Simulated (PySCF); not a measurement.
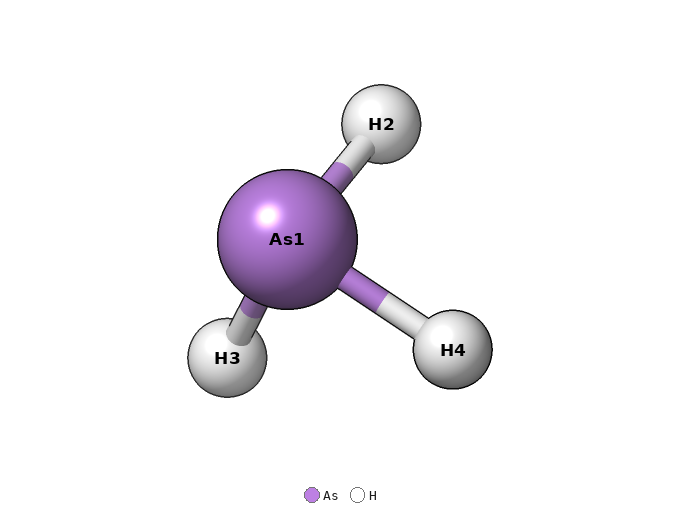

The geometry was computed by an optimisation with GFN2-xTB. No frequency run is at hand to confirm it as a minimum. Method: B3LYP/pcJ-1 (pcSseg-1 on As) indirect spin-spin coupling, non-relativistic, gas phase (PySCF 2.14.0). Isotopes: 1H.

Give the spin–spin coupling constants of these pairs, with the number of bonds between them: H2/H4, H2/H3, H3/H4.

| pair | bonds apart | J (Hz) |
| --- | --- | --- |
| H2, H4 | 2 | −15.2 |
| H2, H3 | 2 | −15.2 |
| H3, H4 | 2 | −15.2 |

The geometry is semi-empirical. Around As such bond lengths and angles can be off by a tenth of an ångström or more and by several degrees, and values that hang on the shape move with them.

The PySCF run behind this (4 atoms in its input) needed 2.3 s (wall time) on one thread (processor not recorded).
